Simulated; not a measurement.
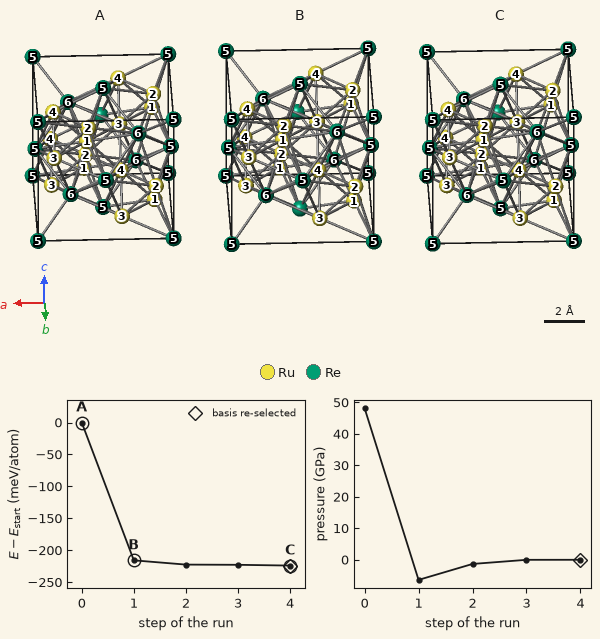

Frames of a relaxation of a crystal of ReRu₂ (a generated structure, set up in Fd-3m), marked on the history of the run. The picture is a ball-and-stick view of the conventional cell (4 times the calculation's cell), seen from a free direction. Lengths and directions refer to the drawn axes.

The start is a swapped structure.

Theory: DFT, PAW plane waves, PBE, spin-orbit.

The input:
```yaml
crystal:
  lattice:
    - [0.0, 3.393548, 3.393548]
    - [3.393548, 0.0, 3.393548]
    - [3.393548, 3.393548, 0.0]
  atoms:
    - { symbol: Ru, position: [0.625, 0.625, 0.625], spin: 2, spin_axis: [0.70711, 0.70711, 0.0] }
    - { symbol: Ru, position: [0.125, 0.625, 0.625], spin: 2, spin_axis: [0.70711, 0.70711, 0.0] }
    - { symbol: Ru, position: [0.625, 0.625, 0.125], spin: 2, spin_axis: [0.70711, 0.70711, 0.0] }
    - { symbol: Ru, position: [0.625, 0.125, 0.625], spin: 2, spin_axis: [0.70711, 0.70711, 0.0] }
    - { symbol: Re, position: [0.0, 0.0, 0.0], spin: 2, spin_axis: [0.70711, 0.70711, 0.0] }
    - { symbol: Re, position: [0.25, 0.25, 0.25], spin: 2, spin_axis: [0.70711, 0.70711, 0.0] }
  symmetry: { tolerance: 0.0003 }
kpoints:
  mp_grid: { grid: [6, 6, 6], shift: [0, 0, 0] }
magnetization:
  noncollinear: true
  spin_orbit: true
scf:
  occupations: { method: fermi_dirac }
  lower_state_search: "off"
hamiltonian:
  pseudopotentials: { kind: paw_fr }
  xc: pbe
basis:
  ecutwfc: 420
  fft_grid_basis: typed
relax:
  max_steps: 60
  cell: { p_target: 0.0 }
output:
  forces: true
  stress: true
  eigenvalues: true
  bader: true
  populations: true
  elf: true
  write_potential: true
  volumetric_format: npy
  dos:
    e_range: [-12, 8]
    de: 0.05
    projected: { site_lists: { Re: [Re], Ru: [Ru] } }
    method: { smearing: { sigma: 0.1, scheme: gaussian } }
  write_density: true
checkpoint:
  read: saved_state
```

Command:
```bash
dft run input.yaml --threads 2 --pin off --max-ram 3584MiB --backend cpu --events-out ev --progress --plain --runs-dir out
```

**What happens along the run?**

The atoms keep their places relative to the cell (all moves are under 0.005 Å). Cell: a = b = c 6.787 → 7.065 Å (+4.1 %). Volume +12.8 %. Among the contacts that change: Re5–Re6 2.939 → 3.059 Å, Ru1–Re5 2.814 → 2.929 Å, Ru1–Ru2 2.400 → 2.498 Å. The space group stays Fd-3m (No. 227). After 3 accepted moves (4 points after the start) the energy has fallen by 224 meV per atom. The pressure goes from 48.18 to −0.01 GPa. At 1 point the geometry stayed and the basis and grid were re-selected for the new cell (energy shift of 1.2 meV per atom at most each time). The program noted that the starting moments weren't kept. The run took 12 min on 2 threads of Arm Neoverse V2, on a shared host, peak memory 1.2 GiB. From step 0 to 1: volume +15.3 %, energy −216 meV per atom. From step 1 to 4: volume −2.2 %, energy −8.2 meV per atom.

```
step  E − E(0), meV/atom  pressure, GPa  volume, Å³/atom                      note
   0                0.00          48.18           13.027                          
   1             -215.69          -6.40           15.026                          
   2             -222.36          -1.33           14.761                          
   3             -222.68          -0.02           14.696                          
   4             -223.89          -0.01           14.696  same geometry, new basis
```
